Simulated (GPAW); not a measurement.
## Cl-SiC-Cl chair monolayer: simulated STM images

Wanted: filled- and empty-state images of Cl-SiC-Cl chair monolayer, with its work function.

Method: GPAW, PAW setups; layer in a repeated cell with vacuum, relaxation of atoms and in-plane cell, in the first sound run; inputs show where later runs differ, in GPAW 26.7.0.

## Step 1: Set-up

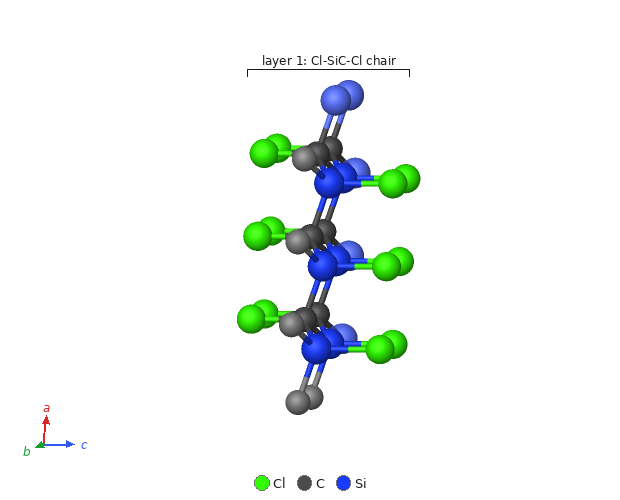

The cell as given, from the side, with the c axis across the page (chlorine green, carbon dark grey, silicon blue). 3×2×1 cells are drawn. Some periodic images of atoms are drawn too.

The cell holds 4 atoms: 2 Cl, 1 C and 1 Si. Its edges and angles: a = 3.086 Å, b = 3.086 Å, c = 18.533 Å, α = 90.0°, β = 90.0°, γ = 120.0°. Vacuum lies along c.

## Step 2: Relaxing the atoms

The atoms are relaxed first, since the surface dipole, and with it the work function, follows the positions of the outer layers.

The input, run.py:

```python
import json
import numpy as np
from ase import Atoms
from ase.filters import FrechetCellFilter
from ase.optimize import BFGS
from gpaw import GPAW, PW

slab = Atoms(
    ['Cl', 'C', 'Si', 'Cl'],
    positions=[
        [1.54275, 0.89071, 7.00000],
        [1.54275, 0.89071, 8.78000],
        [-0.00000, 1.78141, 9.40333],
        [-0.00000, 1.78141, 11.53333]],
    cell=[[3.0855, 0.0, 0.0], [-1.54275, 2.67212, 0.0], [0.0, 0.0, 18.5333]],
    pbc=[True, True, True])

slab.calc = GPAW(mode=PW(600), xc='PBE', kpts={'size': (12, 12, 1), 'gamma': True},
                 occupations={'name': 'fermi-dirac', 'width': 0.05}, nbands='200%',
                 convergence={'density': 1e-05}, maxiter=200,
                 symmetry={'tolerance': 1e-3}, txt='slab.txt')
result = {}
# The in-plane cell is free; stress needs a cell that repeats along all three vectors
path = []
opt = BFGS(FrechetCellFilter(slab, mask=[1, 1, 0, 0, 0, 1]), maxstep=0.2)
opt.attach(lambda: path.append((slab.get_potential_energy(), slab.positions.tolist(), slab.get_forces().tolist())))
result['relaxed'] = bool(opt.run(fmax=0.02, steps=45))
result['path'] = path
result['cell'] = slab.cell.tolist()
print('in-plane lattice', slab.cell.cellpar().round(4)[[0, 1, 5]])
energy = slab.get_potential_energy()
fermi = slab.calc.get_fermi_level()
v = slab.calc.get_electrostatic_potential().mean((0, 1)) - fermi
n = slab.calc.get_pseudo_density().mean((0, 1))
L = slab.cell[2, 2]
z = np.arange(len(v)) * L / len(v)
low, high = slab.positions[:, 2].min(), slab.positions[:, 2].max()
below, above = np.interp([low - 4.8, high + 4.8], z, v)
slopes = [np.interp(x, z, np.gradient(v, z)) for x in (low - 4.8, high + 4.8)]
eps = np.array([[slab.calc.get_eigenvalues(k, s) for k in range(len(slab.calc.get_ibz_k_points()))]
                for s in range(slab.calc.get_number_of_spins())]) - fermi
top, bottom = eps[eps < 0].max(), eps[eps > 0].min()
dipole = slab.get_dipole_moment()[2]
print(f'energy {energy:.4f} eV, Fermi level {fermi:.4f} eV, dipole {dipole:.5f} e A')
print(f'potential 4.8 A off the faces, from the Fermi level: lower {below:.4f} eV, upper {above:.4f} eV')
print(f'slope of the potential there: lower {slopes[0]:.5f}, upper {slopes[1]:.5f} eV/A')
print(f'nearest levels on the mesh: {top:.4f} and {bottom:.4f} eV')
print('magnetic moment', round(slab.get_magnetic_moment(), 3))
result.update(energy=energy, fermi=fermi, dipole=dipole, below=below, above=above, slopes=slopes, edges=[top, bottom],
              z=z.tolist(), v=v.tolist(), n=n.tolist(), positions=slab.positions.tolist(),
              forces=slab.get_forces(apply_constraint=False).tolist(), moments=slab.get_magnetic_moments().tolist())
json.dump(result, open('result.json', 'w'))
```

Started as:

```sh
$ OMP_NUM_THREADS=1 OPENBLAS_NUM_THREADS=1 python run.py
```

The program printed:

```text
Step          Energy          fmax
BFGS:    0      -18.757285        1.690223
BFGS:    1      -18.886187        1.480736
BFGS:    2      -19.094188        1.575455
BFGS:    3      -19.164552        1.216290
BFGS:    4      -19.238896        0.444124
BFGS:    5      -19.243866        0.291880
BFGS:    6      -19.246128        0.104889
BFGS:    7      -19.246410        0.069054
BFGS:    8      -19.246574        0.044353
BFGS:    9      -19.246668        0.024212
BFGS:   10      -19.246709        0.010335
in-plane lattice [  3.2791   3.2791 120.    ]
energy -19.2467 eV, Fermi level -0.4047 eV, dipole -0.01320 e A
potential 4.8 A off the faces, from the Fermi level: lower 4.3903 eV, upper 4.4525 eV
slope of the potential there: lower -0.01385, upper -0.01385 eV/A
nearest levels on the mesh: -1.1779 and 1.0545 eV
magnetic moment 0.0
```

Wall time 11 min (1 thread of Arm Neoverse N1, shared host); peak memory 0.34 GiB.

Numbers from this step:

| Property | Result |
| --- | --- |
| dipole along the normal | -0.01320 e·Å |
| levels nearest the Fermi level on the mesh | -1.178, 1.054 eV from the Fermi level |

The electrostatic potential energy of an electron (without an applied field's), less the Fermi level, planar mean by z:

```
z (Å)  electrostatic potential energy of an electron (without an applied field's), less the Fermi level, planar mean (eV)
    0                                                                                                                4.42
    2                                                                                                                4.39
    4                                                                                                                4.36
    6                                                                                                                3.15
    8                                                                                                              -0.130
   10                                                                                                               -5.21
   12                                                                                                               -2.12
   14                                                                                                                4.48
   16                                                                                                                4.46
   18                                                                                                                4.43
```

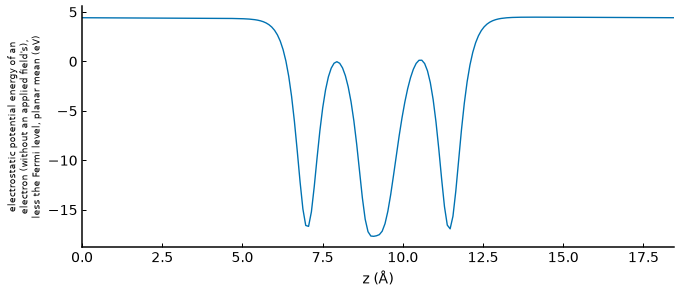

Electrostatic potential energy of an electron (without an applied field's), less the Fermi level, planar mean against z.

The pseudo valence density, planar mean oscillates, so the rows of the table below give means over windows of 1 Å about each position, cut where the curve ends. Its maxima inside the range that stand out by 2 % of the span (Å: e/Å³): 6.7: 0.512, 7.2: 0.507, 9.0: 0.576, 11.1: 0.498, 11.6: 0.502. Its minima: 7.1: 0.493, 7.9: 0.223, 10.2: 0.180, 11.5: 0.474.

The pseudo valence density, planar mean by z; means over each step:

```
z (Å)  pseudo valence density, planar mean (e/Å³)
    3                                      3.0e-6
    4                                      1.1e-4
    5                                     0.00397
    6                                       0.132
    7                                       0.480
    8                                       0.285
    9                                       0.480
   10                                       0.221
   11                                       0.404
   12                                       0.332
   13                                      0.0236
   14                                      6.4e-4
   15                                      1.8e-5
```

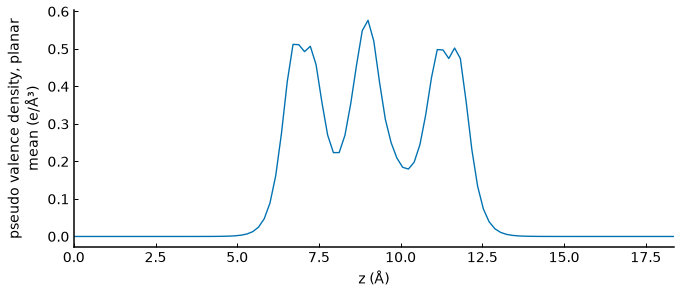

Pseudo valence density, planar mean, plotted against z.

The relaxation lowered the energy of the cell by 0.489 eV (energies extrapolated to zero smearing; the optimiser's log prints free energies). The largest force left on a free atom is 0.010 eV/Å.

## Step 3: Plane waves, PBE

The work function is the vacuum plateau of the electrostatic potential less the Fermi level; a dipole layer lets the two faces have plateaus of their own.

This step: GPAW, PAW setups; slab in vacuum (GPAW 26.7.0).

The cell differs from the one that the last finished run ended in (c 18.533 → 18.438 Å).

The input, run.py:

```python
import json
import numpy as np
from ase import Atoms
from ase.dft.stm import STM
from gpaw import GPAW, PW

slab = Atoms(
    ['Cl', 'C', 'Si', 'Cl'],
    positions=[
        [1.63957, 0.94661, 7.00000],
        [1.63957, 0.94661, 8.83647],
        [0.00000, 1.89320, 9.38648],
        [0.00000, 1.89320, 11.43777]],
    cell=[[3.27913, -0.0, 0.0], [-1.63957, 2.83981, 0.0], [0.0, 0.0, 18.4378]],
    pbc=[True, True, False])

slab.calc = GPAW(mode=PW(500), xc='PBE', kpts={'size': (12, 12, 1), 'gamma': True},
                 occupations={'name': 'fermi-dirac', 'width': 0.05}, nbands='200%',
                 convergence={'density': 1e-05}, maxiter=200,
                 poissonsolver={'dipolelayer': 'xy'},
                 symmetry={'tolerance': 1e-3}, txt='slab.txt')
result = {}
energy = slab.get_potential_energy()
fermi = slab.calc.get_fermi_level()
v = slab.calc.get_electrostatic_potential().mean((0, 1)) - fermi
n = slab.calc.get_pseudo_density().mean((0, 1))
L = slab.cell[2, 2]
z = np.arange(len(v)) * L / len(v)
low, high = slab.positions[:, 2].min(), slab.positions[:, 2].max()
below, above = np.interp([low - 4.8, high + 4.8], z, v)
slopes = [np.interp(x, z, np.gradient(v, z)) for x in (low - 4.8, high + 4.8)]
eps = np.array([[slab.calc.get_eigenvalues(k, s) for k in range(len(slab.calc.get_ibz_k_points()))]
                for s in range(slab.calc.get_number_of_spins())]) - fermi
top, bottom = eps[eps < 0].max(), eps[eps > 0].min()
dipole = slab.get_dipole_moment()[2]
print(f'energy {energy:.4f} eV, Fermi level {fermi:.4f} eV, dipole {dipole:.5f} e A')
print(f'potential 4.8 A off the faces, from the Fermi level: lower {below:.4f} eV, upper {above:.4f} eV')
print(f'slope of the potential there: lower {slopes[0]:.5f}, upper {slopes[1]:.5f} eV/A')
print(f'nearest levels on the mesh: {top:.4f} and {bottom:.4f} eV')
print('magnetic moment', round(slab.get_magnetic_moment(), 3))
result.update(energy=energy, fermi=fermi, dipole=dipole, below=below, above=above, slopes=slopes, edges=[top, bottom],
              z=z.tolist(), v=v.tolist(), n=n.tolist(), positions=slab.positions.tolist(),
              forces=slab.get_forces(apply_constraint=False).tolist(), moments=slab.get_magnetic_moments().tolist())

# Images need the states of the whole zone, up to time reversal
slab.calc = slab.calc.fixed_density(symmetry={'point_group': False}, txt='states.txt', nbands='290%',
                                    convergence={'bands': 'CBM+1.3'})
stm = STM(slab)
result['stm'] = []
for bias in [-1.0, 1.0]:
    height = high + 3.5
    current = stm.get_averaged_current(bias, height)
    x, y, h = stm.scan(bias, current)
    i, f = divmod(height / L * stm.ldos.shape[2], 1)
    I = abs((1 - f) * stm.ldos[:, :, int(i)] + f * stm.ldos[:, :, int(i) + 1])
    print(f'bias {bias} V: mean current at 3.5 A {current:.4e}, corrugation {np.ptp(h):.4f} A')
    result['stm'].append(dict(bias=bias, current=current, h=(h - high).tolist(), I=I.tolist()))
json.dump(result, open('result.json', 'w'))
```

The program printed:

```text
energy -19.2215 eV, Fermi level -0.5084 eV, dipole -0.00920 e A
potential 4.8 A off the faces, from the Fermi level: lower 4.4568 eV, upper 4.6357 eV
slope of the potential there: lower 0.00003, upper -0.00004 eV/A
nearest levels on the mesh: -1.0563 and 1.1772 eV
magnetic moment 0.0
bias -1.0 V: mean current at 3.5 A 0.0000e+00, corrugation 0.0000 A
bias 1.0 V: mean current at 3.5 A 0.0000e+00, corrugation 0.0000 A
```

It took 4 min on 1 thread; peak memory 0.5 GiB.

Numbers from this step:

```
dipole along the normal                    : -0.009200 e·Å
levels nearest the Fermi level on the mesh : -1.056, 1.177 eV from the Fermi level
upper work function                        : 4.636 eV
lower work function                        : 4.457 eV
upper ionisation energy                    : 5.692 eV
```

Table of electrostatic potential energy of an electron (without an applied field's), less the Fermi level, planar mean by z:

```
z (Å)  electrostatic potential energy of an electron (without an applied field's), less the Fermi level, planar mean (eV)
    0                                                                                                                4.55
    1                                                                                                                4.46
    2                                                                                                                4.46
    3                                                                                                                4.46
    4                                                                                                                4.46
    5                                                                                                                4.42
    6                                                                                                                3.19
    7                                                                                                               -16.6
    8                                                                                                             -0.0487
    9                                                                                                               -17.5
   10                                                                                                               -4.82
   11                                                                                                               -5.56
   12                                                                                                               -1.69
   13                                                                                                                4.46
   14                                                                                                                4.63
   15                                                                                                                4.64
   16                                                                                                                4.64
   17                                                                                                                4.64
   18                                                                                                                4.63
```

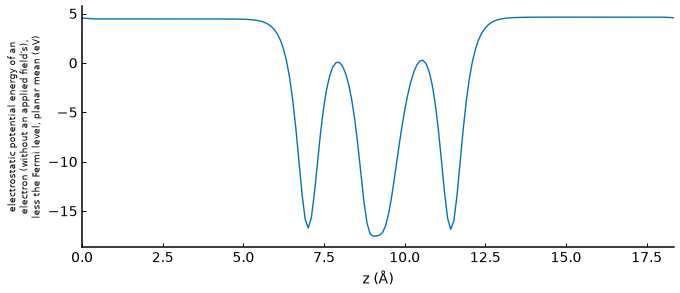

Electrostatic potential energy of an electron (without an applied field's), less the Fermi level, planar mean against z.

The pseudo valence density, planar mean oscillates, so the rows of the table below give means over windows of 1 Å about each position, cut where the curve ends. Its maxima inside the range that stand out by 2 % of the span (Å: e/Å³): 6.7: 0.519, 9.0: 0.571, 11.1: 0.505, 11.7: 0.503. Its minima: 8.1: 0.220, 10.2: 0.179, 11.5: 0.482.

Pseudo valence density, planar mean against z; means over each step:

```
z (Å)  pseudo valence density, planar mean (e/Å³)
    3                                      3.3e-6
    4                                      1.1e-4
    5                                     0.00430
    6                                       0.138
    7                                       0.481
    8                                       0.284
    9                                       0.477
   10                                       0.221
   11                                       0.408
   12                                       0.327
   13                                      0.0221
   14                                      6.1e-4
   15                                      1.8e-5
```

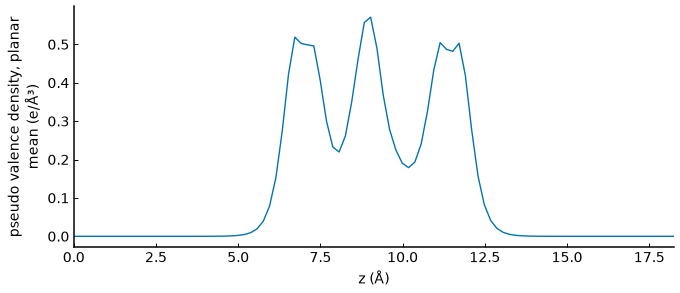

Pseudo valence density, planar mean, plotted against z.

The layer is gapped, so the Fermi level lies somewhere inside the gap, set by smearing and numerics, and these work functions are no property of the material; the band edges below the vacuum level are. The potential is flat to 3.6e-5 eV/Å where it is read, so the vacuum is wide enough. At -1 and 1 V the search found no usable constant-current contour near the set height, since the window lies inside the gap and carries no current, so the printed corrugation is no image; it is left out.

## Step 4: What came out

| Quantity | Value |
| --- | --- |
| work function, upper and lower face (Fermi level placed in the gap by the smearing) | 4.636 and 4.457 eV |
| ionisation energy from the upper face (highest filled level on the mesh) | 5.69 eV |
| electron affinity from the upper face (lowest empty Kohn-Sham level on the mesh) | 3.46 eV |
| dipole along the normal | -0.00920 e Å |

In words: With plane waves and PBE the ionisation energy from the upper face is 5.69 eV and the Kohn-Sham electron affinity 3.46 eV. The two faces differ by 0.18 eV, the step that the slab's dipole makes (e p/(ε0 A) gives 0.18 eV), so the dipole layer is needed. The levels nearest the Fermi level on the mesh lie 2.23 eV apart, so the slab is gapped there: the smearing puts the Fermi level inside the gap, and from either face the ionisation energy is the work function plus 1.1 eV. Both are Kohn-Sham levels on the mesh, and semilocal gaps are too small, so the affinity tends to come out too large and the ionisation energy too small. The starting lattice was a guess from atomic radii; the relaxation moved it by 6 %. The relaxation of atoms and cell ran in a fully periodic cell without the dipole layer, so the atoms of this polar layer felt a small spurious field. The layer's cell and atoms come from the relaxation; spin-orbit coupling and temperature are left out.

[Logs are printed without paths, hosts, clocks, repeated set-up lines and the standing remarks that a program may print on its own settings, such as how far it seeks lower states.]

[Hosts, paths, dates, database ids (printed as entryN), source tags and the programs' standing remarks are cut or masked in the printed files.]
